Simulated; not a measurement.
**Geometry relaxation of Ti23CaO48 (part 1 of 3)**

System: Ti23CaO48 (defect cell, 72 atoms in the cell).
Method: DFT, PBEsol, PAW, plane waves.

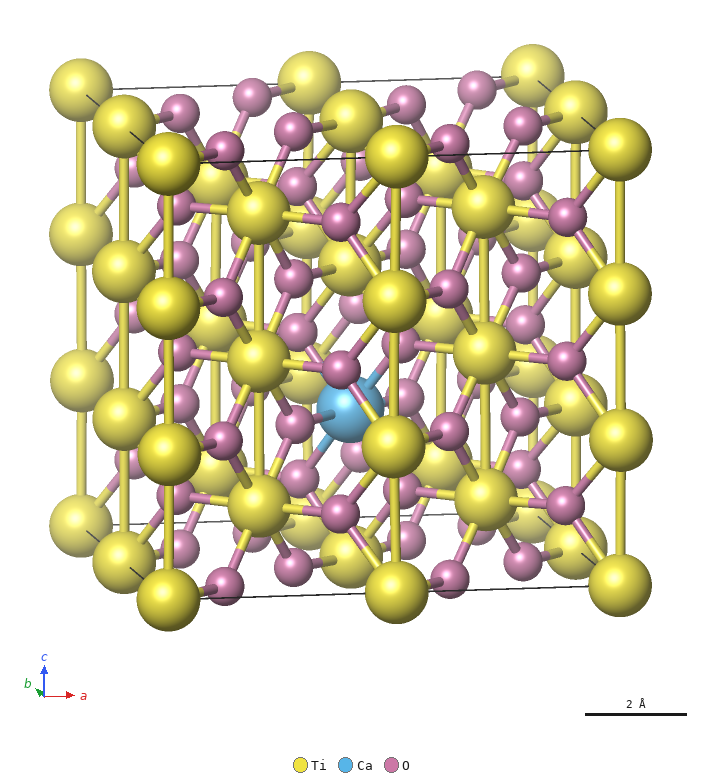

Fig. 1: The input geometry (ball-and-stick view of the cell of the calculation, seen slightly off an axis).

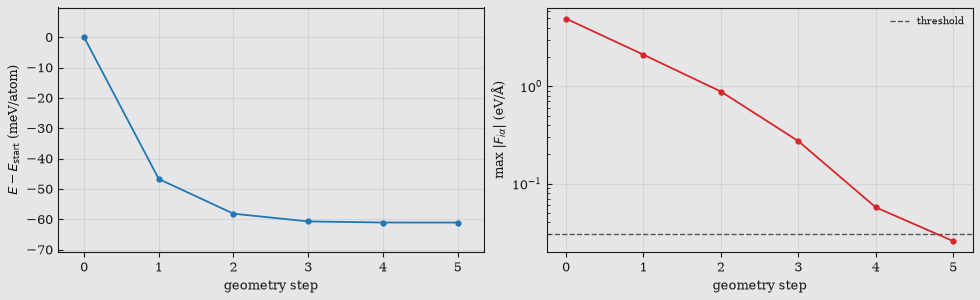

Fig. 2: Progress of the relaxation, step by step (the first geometry is step 0 here and step 1 in the log).

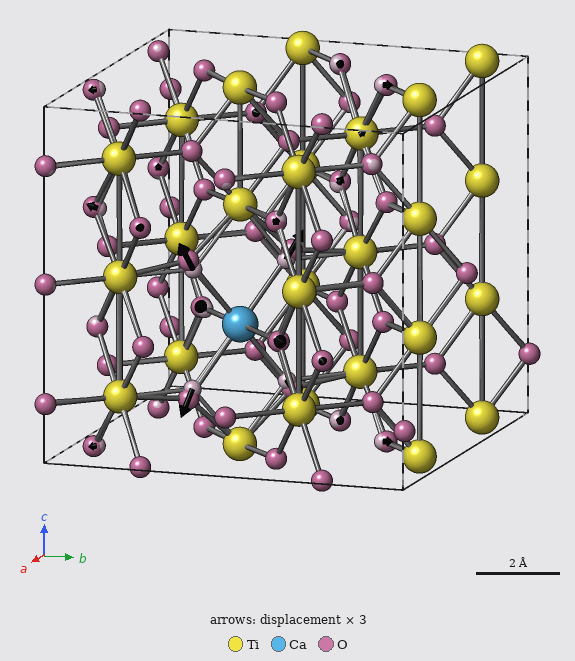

Fig. 3: Start (faint) and end (solid) with the displacements as black arrows, magnified 3 times (ball-and-stick view of the cell of the calculation (origin shifted), seen slightly off an axis). The largest moves, 0.28 Å, are those of O56 and O65. Largest moves by element: O 0.28 Å, Ti 0.07 Å, Ca 0.03 Å. The cell stays as it was. Among the contacts that change: Ca24–O56 1.902 → 2.203 Å, Ca24–O65 1.907 → 2.204 Å, Ca24–O55 1.973 → 2.203 Å, Ca24–O64 1.978 → 2.203 Å. Among the angles that change: Ti11–O65–Ti16 128.9° → 145.3°, Ti10–O55–Ti18 130.0° → 145.1°, Ti10–O64–Ti15 131.8° → 145.0°. Over 5 geometry steps the energy falls by 61.1 meV per atom. The largest force component goes from 5 to 0.026 eV/Å. (Atoms are counted from 1 in the order of the input.)

These pictures come from the run below.

Input file:
```yaml
crystal:
  lattice:
    - [9.182828, 0.000000, 0.000000]
    - [0.000000, 9.182828, 0.000000]
    - [0.000000, 0.000000, 8.816612]
  atoms:
    - { symbol: Ti, position: [0.000783, 0.000339, 0.000138] }
    - { symbol: Ti, position: [0.002520, 0.998446, 0.334005] }
    - { symbol: Ti, position: [0.000417, 0.999258, 0.669451] }
    - { symbol: Ti, position: [0.999890, 0.501614, 0.001191] }
    - { symbol: Ti, position: [0.999475, 0.499137, 0.330318] }
    - { symbol: Ti, position: [0.999023, 0.500659, 0.669173] }
    - { symbol: Ti, position: [0.506168, 0.000160, 0.000370] }
    - { symbol: Ti, position: [0.499775, 0.003408, 0.334828] }
    - { symbol: Ti, position: [0.501686, 0.001887, 0.668847] }
    - { symbol: Ti, position: [0.501880, 0.498782, 0.997441] }
    - { symbol: Ti, position: [0.499697, 0.502667, 0.667735] }
    - { symbol: Ti, position: [0.250834, 0.252200, 0.164628] }
    - { symbol: Ti, position: [0.249202, 0.248151, 0.497848] }
    - { symbol: Ti, position: [0.249702, 0.253475, 0.836614] }
    - { symbol: Ti, position: [0.251002, 0.750381, 0.166417] }
    - { symbol: Ti, position: [0.249260, 0.750220, 0.502264] }
    - { symbol: Ti, position: [0.251836, 0.745181, 0.829016] }
    - { symbol: Ti, position: [0.752277, 0.249368, 0.163401] }
    - { symbol: Ti, position: [0.748767, 0.247159, 0.500825] }
    - { symbol: Ti, position: [0.747262, 0.253215, 0.834151] }
    - { symbol: Ti, position: [0.748930, 0.748625, 0.165493] }
    - { symbol: Ti, position: [0.750060, 0.748648, 0.500817] }
    - { symbol: Ti, position: [0.747763, 0.746549, 0.835922] }
    - { symbol: Ca, position: [0.500135, 0.498990, 0.336519], spin: 0.286 }
    - { symbol: O, position: [0.154873, 0.151887, 0.999716] }
    - { symbol: O, position: [0.151201, 0.150632, 0.333918] }
    - { symbol: O, position: [0.151562, 0.151560, 0.663401] }
    - { symbol: O, position: [0.153195, 0.653309, 0.000601] }
    - { symbol: O, position: [0.152233, 0.649641, 0.334875] }
    - { symbol: O, position: [0.151725, 0.653406, 0.663191] }
    - { symbol: O, position: [0.653837, 0.153623, 0.999386] }
    - { symbol: O, position: [0.652818, 0.153953, 0.338651] }
    - { symbol: O, position: [0.652295, 0.156228, 0.665167] }
    - { symbol: O, position: [0.654108, 0.653578, 0.003744] }
    - { symbol: O, position: [0.650287, 0.652528, 0.331620], spin: 0.286 }
    - { symbol: O, position: [0.654541, 0.658639, 0.671415] }
    - { symbol: O, position: [0.344854, 0.346173, 0.004191] }
    - { symbol: O, position: [0.348453, 0.347408, 0.331822], spin: 0.286 }
    - { symbol: O, position: [0.345401, 0.347080, 0.666492] }
    - { symbol: O, position: [0.350213, 0.846558, 0.997992] }
    - { symbol: O, position: [0.346586, 0.847598, 0.334119] }
    - { symbol: O, position: [0.346612, 0.850092, 0.665391] }
    - { symbol: O, position: [0.853292, 0.347434, 0.000341] }
    - { symbol: O, position: [0.847298, 0.350226, 0.332356] }
    - { symbol: O, position: [0.848916, 0.345827, 0.663247] }
    - { symbol: O, position: [0.848250, 0.847998, 0.998250] }
    - { symbol: O, position: [0.846714, 0.847816, 0.334546] }
    - { symbol: O, position: [0.849180, 0.847293, 0.664086] }
    - { symbol: O, position: [0.094757, 0.398754, 0.168677] }
    - { symbol: O, position: [0.099212, 0.403560, 0.497231] }
    - { symbol: O, position: [0.096079, 0.398956, 0.833054] }
    - { symbol: O, position: [0.099214, 0.903249, 0.164931] }
    - { symbol: O, position: [0.099448, 0.904311, 0.499873] }
    - { symbol: O, position: [0.099795, 0.903575, 0.834330] }
    - { symbol: O, position: [0.596525, 0.400802, 0.164652], spin: 0.286 }
    - { symbol: O, position: [0.593515, 0.401569, 0.500169], spin: 0.286 }
    - { symbol: O, position: [0.600520, 0.400493, 0.833177] }
    - { symbol: O, position: [0.599045, 0.899800, 0.164375] }
    - { symbol: O, position: [0.596164, 0.904601, 0.504732] }
    - { symbol: O, position: [0.600112, 0.902361, 0.833956] }
    - { symbol: O, position: [0.401028, 0.100832, 0.166501] }
    - { symbol: O, position: [0.402699, 0.098064, 0.497594] }
    - { symbol: O, position: [0.402845, 0.103404, 0.835687] }
    - { symbol: O, position: [0.407460, 0.598569, 0.162587], spin: 0.286 }
    - { symbol: O, position: [0.402588, 0.593946, 0.499857], spin: 0.286 }
    - { symbol: O, position: [0.402140, 0.597756, 0.833892] }
    - { symbol: O, position: [0.898941, 0.096818, 0.170051] }
    - { symbol: O, position: [0.902861, 0.102851, 0.500472] }
    - { symbol: O, position: [0.904398, 0.101888, 0.830771] }
    - { symbol: O, position: [0.898488, 0.601479, 0.167933] }
    - { symbol: O, position: [0.907980, 0.603581, 0.499082] }
    - { symbol: O, position: [0.902929, 0.598052, 0.830616] }
  symmetry: { detect: false }
kpoints:
  mp_grid: { grid: [1, 1, 1], shift: [0.25, 0.25, 0.25] }
hamiltonian:
  xc: pbesol
magnetization:
  spin_polarized: true
scf:
  occupations: { method: fermi_dirac, width: 0.01 }
relax:
  f_tol: 0.03
  max_steps: 80
  escape_saddle: false
  adjacent_minimum: "off"
output:
  forces: true
  eigenvalues: true
  populations: true
```

Launched with:
```bash
dft run in.yaml --threads 16 --pin off --max-ram 34200MiB --runs-dir r --events-out ev --progress --plain
```

What the program printed:
```
Pseudopotentials: kind: paw
Functional definition: PBEsol
  exchange = pbesol_x
  correlation = pbesol_c
Crystal: 72 atoms, lattice volume = 743.455 Å³
Basis set: ecut = 420 eV, 14577 PW (Γ), exchange–correlation on 128×128×120 points (8 copies of the dense FFT grid, shifted against one another)
Bands: 361, of which v1, the nominal top of the filled ones, is band 287 counted from 1 (286 counted from 0)
Symmetry: 1 space group operations
k-points: 1
Non-local potential: Ti, projectors of the file, l = 0: 3, l = 1: 2, l = 2: 3, l = 3: 1
Non-local potential: Ca, projectors of the file, l = 0: 3, l = 1: 2, l = 2: 2
Non-local potential: O, projectors of the file, l = 0: 2, l = 1: 2, l = 2: 1
PAW form: soft (Blöchl's): semilocal exchange-correlation on the pseudo side does not see the compensation charge
PAW frozen core: Ti, regenerated for the run's functional, and the local potential with it (the file was generated under x = pbe(κ = 0.804, μ = 0.2195149727645171), c = pbe(β = 0.06672455060314922))
PAW frozen core: Ca, regenerated for the run's functional, and the local potential with it (the file was generated under x = pbe(κ = 0.804, μ = 0.2195149727645171), c = pbe(β = 0.06672455060314922))
PAW frozen core: O, regenerated for the run's functional, and the local potential with it (the file was generated under x = pbe(κ = 0.804, μ = 0.2195149727645171), c = pbe(β = 0.06672455060314922))
PAW one-centre angular grid: Ti, 590 points (default); XC on 64 Gauss nodes
PAW one-centre angular grid: Ca, 110 points (default); XC on 64 Gauss nodes
PAW one-centre angular grid: O, 110 points (default); XC on 64 Gauss nodes
Initial density: superposition of atomic densities (chi_scale 0.1, normalization cell, long waves kept (reshape's long-wave potential 0.10 eV rms))
Starting moments: Σ|m| = 2.002 μB on 7 of 72 sites
Initial wavefunctions: pseudopotential atomic-orbital guess
Functional: x = pbesol(κ = 0.804, μ = 0.12345679012345678), c = pbesol(β = 0.046)
```
